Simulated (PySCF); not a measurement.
Se²⁺: atomic calculation

Se²⁺, configuration 1s2 2s2 2p6 3s2 3p6 3d10 4s2 4p2, multiplicity 3. Computed at this level: unrestricted MN15, Sapporo-DKH3-DZP-2012, spin-free X2C-1e, Gaussian nucleus (PySCF).

**Input**
```python
from pyscf import gto, scf, dft, mp, cc
import basis_set_exchange as bse
mol = gto.M(atom="Se 0 0 0", charge=2, spin=2, symmetry="D2h",
            basis=gto.basis.parse(bse.get_basis("Sapporo-DKH3-DZP-2012", elements=["Se"], fmt="nwchem", header=False)),
            nucmod="G")
mf = dft.UKS(mol, xc="MN15").sfx2c1e()
mf.irrep_nelec = {'Ag': (6, 6), 'B1g': (1, 1), 'B2g': (1, 1), 'B3g': (1, 1), 'B1u': (3, 2), 'B2u': (3, 2), 'B3u': (2, 2)}
mf.kernel()
```

The script is an equivalent of what the driver set up; the driver computed the properties (radii, ⟨L²⟩, response) afterwards. It also set what the script leaves out: max_cycle = 50, level_shift = 0.1, guess = sap. It held the occupations shell by shell, which the script's counts by irreducible representation don't always enforce.

Launched within a batch (the task file carries these settings):
```bash
OMP_NUM_THREADS=1 python <driver script> TASK.json OUT
```

**Output (extracts)**
```
damping factor = 0
level_shift factor = 0.1
DIIS = <class 'pyscf.scf.diis.CDIIS'>
diis_start_cycle = 1
diis_space = 10
diis_damp = 0
SCF conv_tol = 1e-09
SCF conv_tol_grad = None
number electrons alpha = 17  beta = 15
irrep_nelec {'Ag': (6, 6), 'B1g': (1, 1), 'B2g': (1, 1), 'B3g': (1, 1), 'Au': (0, 0), 'B1u': (3, 2), 'B2u': (3, 2), 'B3u': (2, 2)}
XC functionals = MN15
    H. S. Yu, X. He, S. L. Li, and D. G. Truhlar.,  Chem. Sci. 7, 5032-5051 (2016)
    H. S. Yu, X. He, S. L. Li, and D. G. Truhlar.,  Chem. Sci. 7, 5032-5051 (2016)
alpha HOMO (B2u) = -0.925814910271406  LUMO (B3u) = -0.909615933750851

WARN: HOMO -0.925814910271406 >= LUMO -1.07867283084014

cycle= 1 E= -2430.03379366227  delta_E= -0.396  |g|= 1.53  |ddm|= 1.92
alpha HOMO (B2u) = -1.00840651753709  LUMO (B3u) = -0.756088973235657
  HOMO = -1.00840651754  LUMO = -0.756088973236  gap/eV = 6.86591
cycle= 2 E= -2430.02578670376  delta_E= 0.00801  |g|=  1.6  |ddm|= 0.641
alpha HOMO (B2u) = -1.05081644317882  LUMO (B3u) = -0.796093544738611
  HOMO = -1.05081644318  LUMO = -0.796093544739  gap/eV = 6.93136
cycle= 3 E= -2430.22464600427  delta_E= -0.199  |g|= 0.0296  |ddm|= 0.303
alpha HOMO (B1u) = -1.05106542245166  LUMO (B3u) = -0.794035964973482
  HOMO = -1.05106542245  LUMO = -0.794035964973  gap/eV = 6.99413
cycle= 4 E= -2430.22478123848  delta_E= -0.000135  |g|= 0.00321  |ddm|= 0.0179
alpha HOMO (B1u) = -1.05032415164343  LUMO (B3u) = -0.792685635366325
  HOMO = -1.05032415164  LUMO = -0.792685635366  gap/eV = 7.01070
cycle= 5 E= -2430.22478436955  delta_E= -3.13e-06  |g|= 0.000329  |ddm|= 0.00368
alpha HOMO (B1u) = -1.05035487647934  LUMO (B3u) = -0.79263129246177
  HOMO = -1.05035487648  LUMO = -0.792631292462  gap/eV = 7.01302
cycle= 6 E= -2430.22478445366  delta_E= -8.41e-08  |g|= 4.08e-05  |ddm|= 0.000649
alpha HOMO (B1u) = -1.05035728425109  LUMO (B3u) = -0.792625349869352
  HOMO = -1.05035728425  LUMO = -0.792625349869  gap/eV = 7.01324
cycle= 7 E= -2430.22478445521  delta_E= -1.55e-09  |g|= 3.89e-06  |ddm|= 9.76e-05
alpha HOMO (B1u) = -1.0503570531917  LUMO (B3u) = -0.792625013769877
  HOMO = -1.05035705319  LUMO = -0.79262501377  gap/eV = 7.01325
cycle= 8 E= -2430.22478445523  delta_E= -1.86e-11  |g|= 5.89e-07  |ddm|= 1.27e-05
converged SCF energy = -2430.22478445523  <S^2> = 2.0024809  2S+1 = 3.0016535
```

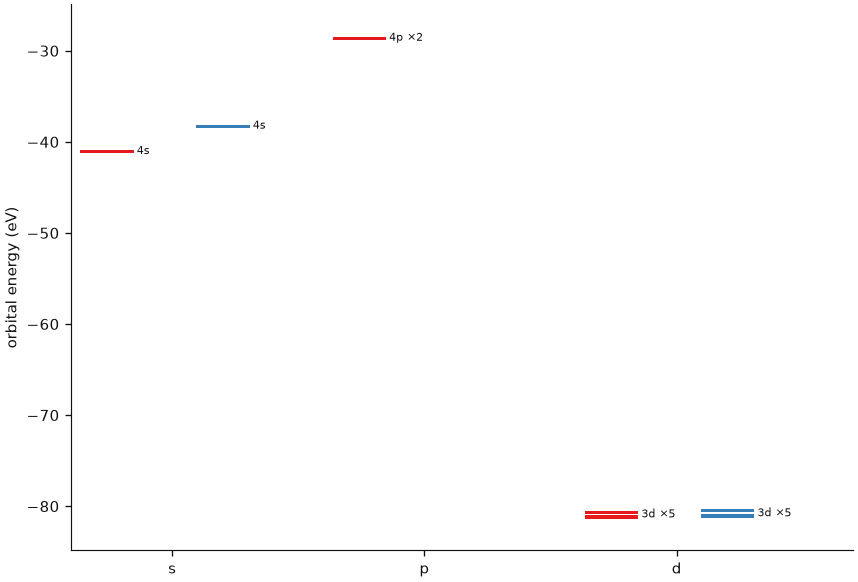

Orbital energies of the mean field, from the top down to −81.2 eV, by angular momentum, α spin at the left of each column and β at the right; ×n counts the orbitals under one label. The highest filled orbital is 4p α at −28.6 eV, the lowest empty one p α at −21.6 eV.

**Results in brief**

```
      quantity                                                                 value
       outcome                                                             converged
  total energy                                                    −2430.2248 hartree
          ⟨S²⟩                                                                 2.002
          ⟨L²⟩                                                                  2.01
SCF iterations                                                                     8
      hardware  1 thread of Arm Neoverse V1, 23 GiB of memory available, shared host
     wall time                                                                 1.4 s
```

**Notes**

To bear in mind: level shift left on, which raises the virtual orbital energies.
